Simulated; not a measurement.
# Al(110) / 3 layers Au(110) / Al(110): resistance against film thickness, part 3 of 3

Aim: what a thin film of another metal adds to the resistance, first Al(110) / 3 layers Au(110) / Al(110).

unnamed code; plane-wave DFT, PBEsol, PAW files; ballistic transport by layer matching (Landauer), zero bias; PAW set soft_1 (the session's first sound run).

So far, junction conductance per cell (G₀): step 2 (with 3 layers) 1.06; step 3 (18 atoms, film layers 5) 0.932; step 4 (18 atoms, film layers 6) 0.893; step 5 (20 atoms, film layers 8) 0.865; step 6 (22 atoms, film layers 10) 0.857.

### Step 8. With 5 layers

This step: plane-wave DFT, PBEsol, PAW files; ballistic transport by layer matching (Landauer), zero bias; changed: scf.occupations.method = "methfessel_paxton", scf.occupations.width = 0.01; PAW set soft_1.

System of this step: Al(110) / 5 layers Au(110) / Al(110). The cell holds 18 atoms: 13 Al and 5 Au. Its edges and angles: a = 2.862 Å, b = 4.048 Å, c = 25.923 Å, α = 90.0°, β = 90.0°, γ = 90.0°. It derives from Al and Au. Regions: lead, 13 atoms (13 Al); films, 5 atoms (5 Au). The structure is stacked along c, and the current runs across the ab planes.

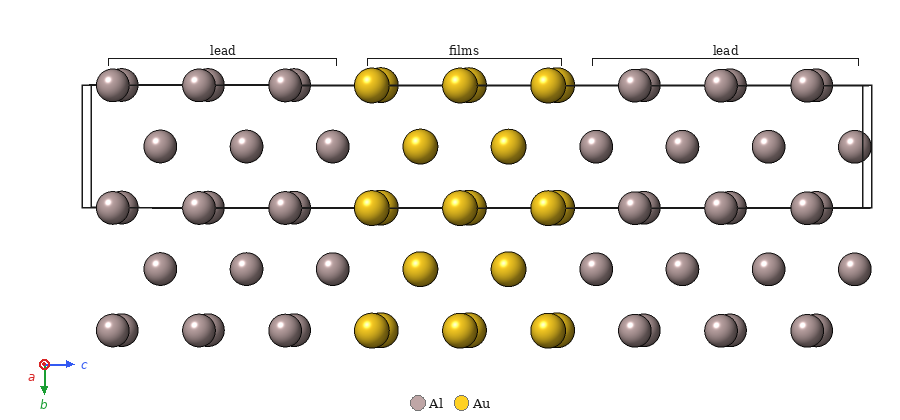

The cell of this step (aluminium light grey, gold yellow). 1×2×1 cells are drawn. Some periodic images of atoms are drawn too.

The input, input.yaml:

```yaml
crystal:
  lattice:
    - [2.862347037, 0.0, 0.0]
    - [0.0, 4.04797, 0.0]
    - [0.0, 0.0, 25.9229114934]
  atoms:
    - { symbol: Al, position: [0.0, 0.0, 0.0276044132] }
    - { symbol: Al, position: [0.5, 0.5, 0.0828132395] }
    - { symbol: Al, position: [0.0, 0.0, 0.1380220658] }
    - { symbol: Al, position: [0.5, 0.5, 0.1932308921] }
    - { symbol: Al, position: [0.0, 0.0, 0.2484397185] }
    - { symbol: Al, position: [0.5, 0.5, 0.3036485448] }
    - { symbol: Au, position: [0.0, 0.0, 0.3594814837] }
    - { symbol: Au, position: [0.5, 0.5, 0.4159385353] }
    - { symbol: Au, position: [0.0, 0.0, 0.4723955868] }
    - { symbol: Au, position: [0.5, 0.5, 0.5288526384] }
    - { symbol: Au, position: [0.0, 0.0, 0.5853096899] }
    - { symbol: Al, position: [0.5, 0.5, 0.6411426289] }
    - { symbol: Al, position: [0.0, 0.0, 0.6963514552] }
    - { symbol: Al, position: [0.5, 0.5, 0.7515602815] }
    - { symbol: Al, position: [0.0, 0.0, 0.8067691079] }
    - { symbol: Al, position: [0.5, 0.5, 0.8619779342] }
    - { symbol: Al, position: [0.0, 0.0, 0.9171867605] }
    - { symbol: Al, position: [0.5, 0.5, 0.9723955868] }
kpoints:
  mp_grid: { grid: [13, 9, 1] }
hamiltonian:
  xc: pbesol
  pseudopotentials: { kind: paw, paw: { folder: soft_1 }, xc_functional: pbe }
scf:
  occupations: { method: methfessel_paxton, width: 0.01 }
output:
  transmission:
    leads: [[0, 1]]
    kmesh: [26, 18]
    e_range: [-0.27, 0.27]
    de: 0.036
  write_potential: true
  write_density: true
  volumetric_format: npy
```

Started as:

```console
dft run input.yaml --threads 4 --pin off --max-ram 8192MiB --backend cpu --events-out ev --progress --plain --runs-dir out
```

Numbers of over 12 decimals in the logs are rounded to 6 here.

The log of the run:

```text
[...]
Crystal: 18 atoms, lattice volume = 300.361 Å³
Basis set: ecut = 420 eV, 5871 PW (Γ)
Bands: 85, of which v1, the nominal top of the filled ones, is band 67 counted from 1 (66 counted from 0)
Symmetry: 8 space group operations
[...]
k-points: 35 of 117
[...]
SCF iter   1: F=—  HF=-71896.001480 eV  |F-HF|=—  |Δ(HF+E_count)|=         —  Δρ=2.02e-1  dr2=2.94e3  ethr=3.10e-3  ⟨swp⟩=6.5  Hψ=12068  notcnv=0  defer=46
[...]
SCF iter  13: F=-71864.195474 eV  HF=-71864.195474 eV  |F-HF|=3.03e-8  |Δ(HF+E_count)|=   1.36e-8  S|Δr|=    0.00e0  Δρ=9.00e-7  dr2=3.13e-8  ethr=7.46e-11  ⟨swp⟩=14.0  Hψ=12977  notcnv=0
SCF 1 converged in 13 iterations: F = -71864.195474 eV  dr2 = 3.13e-8
[...]
transmission: 462 of 4620 steps passed
transmission: 924 of 4620 steps passed
[...]
transmission: 4620 of 4620 steps passed
SCF converged after 13 iterations
Stability not checked: this state was not tested for a lower state beside it, because cold or Methfessel-Paxton smearing, or corrected tetrahedra, fill the levels in a way that the test cannot read (fill_not_monotonic; see scf.lower_state_search)
Free energy (F): -71864.195474 eV
[...]
Internal energy: -71864.195364 eV  (E = F + TS)
E sigma→0 (E₀):  -71864.195446 eV
Entropy (-TS):   -0.000109 eV (-0.006 meV/atom)
Fermi energy:    11.509978 eV
[...]
--- Band table (eV; the first three rows and the last of 35) ---
  k-point 0: bands = [... 63 lower, 10.2837, 10.7079, 10.9252, 11.4518, 11.8303, 12.0973, 12.1443, 12.5650, ... 14 higher]
  k-point 1: bands = [... 63 lower, 10.7331, 11.0778, 11.4362, 11.7005, 12.1955, 12.4602, 12.5958, 12.7521, ... 14 higher]
  k-point 2: bands = [... 63 lower, 10.1051, 10.3945, 11.1642, 11.1816, 12.8247, 12.8654, 13.0693, 13.2012, ... 14 higher]
  k-point 34: bands = [... 63 lower, 9.6319, 9.6823, 9.7609, 10.2281, 10.5088, 10.5093, 10.5791, 11.1261, ... 14 higher]
--- Transmission ---
  basis      : 101 plane waves across, 33 finite elements along
  points     : 140, standing for a mesh of 26 x 18
[...]
filled         : 20.5 meV over the level at which it is neutral
    channels       : 2.164530e0 a spin
[...]
slowest decay  : 0.0198 /Å at (0.5000, 0.3333)
  junction   : crystal 0 to crystal 0, 0.00 to 23.06 Å
    transmission   : 9.438298e-1 a spin
[...]
resistance     : 9.1226e-4 Ω µm² beyond half of each lead's own
```

Wall time 3.2 min (4 threads of Arm Neoverse V2, shared host); peak memory 1.2 GiB.

This step gave:

| Property | Result |
| --- | --- |
| free energy | -71864.1955 eV |
| Fermi energy | 11.51 eV |
| step of the lead's potential | 23.1 meV |
| ballistic conductance of the lead | 1.46e15 S/m² |
| estimated errors of the lead's conductance | 0, 7.2, 0.1 % (band edges, k-mesh, distance from neutral) |
| lead conductance per cell | 2.179 G₀ |
| conductance of the junction | 6.26e14 S/m² |
| junction conductance per cell | 0.9355 G₀ |
| estimated errors of the junction's conductance | 0.3, 0.1, 6.9, 7.2, 0.3 % (energy step, band edges, k-mesh, leads' steps, distance from neutral) |
| area resistance that the stack adds (contact term taken off, spin by spin) | 0.9123 fΩ m² |

Per spin. The transmission, zone mean by energy, zero at the Fermi level:

| energy (eV) | transmission, zone mean |
| --- | --- |
| -0.270 | 0.904 |
| -0.234 | 0.908 |
| -0.198 | 0.901 |
| -0.162 | 0.887 |
| -0.126 | 0.889 |
| -0.090 | 0.924 |
| -0.054 | 0.931 |
| -0.018 | 0.935 |
| 0.018 | 0.944 |
| 0.054 | 0.933 |
| 0.090 | 0.952 |
| 0.126 | 0.962 |
| 0.162 | 0.962 |
| 0.198 | 0.984 |
| 0.234 | 0.990 |
| 0.270 | 0.991 |

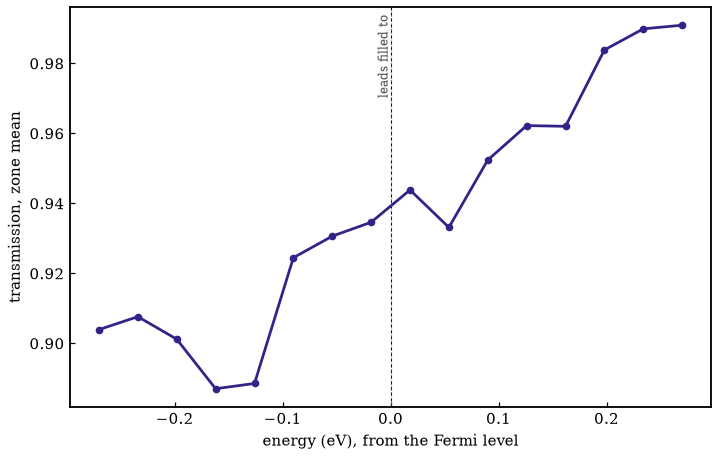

Transmission, zone mean against energy.

With the changed settings the conductance of the junction moves by 0.39 % from the earlier run's 6.2e14 S/m².

### Step 9. Outcome

- area resistance, 3 layers: 0.718 fΩ m²
- area resistance, 5 layers: 0.917 fΩ m²
- area resistance, 6 layers: 0.986 fΩ m²
- area resistance, 8 layers: 1.04 fΩ m²
- area resistance, 10 layers: 1.06 fΩ m²

The stack adds 0.72 fΩ m² with 3 layers and 1.1 fΩ m² with 10. From 5 to 10 layers it grows by 15 %, though no single step exceeds the two runs' error estimates together; nothing scatters inside a perfect film, so this is no ohmic growth. Atoms sit on ideal sites and aren't relaxed. Spin-orbit coupling is left out, which matters for Au. The program's estimate of the error from the leads' steps alone runs to 98 %, although the steps are small; only longer leads would test it. Au(110) is compressed by 0.74 % in plane to fit Al(110), at its own atomic volume.

[Logs are printed without paths, hosts, clocks, repeated set-up lines and the standing remarks that a program may print on its own settings, such as how far it seeks lower states.]

[Hosts, paths, dates, database ids (printed as entryN), source tags and the programs' standing remarks are cut or masked in the printed files.]
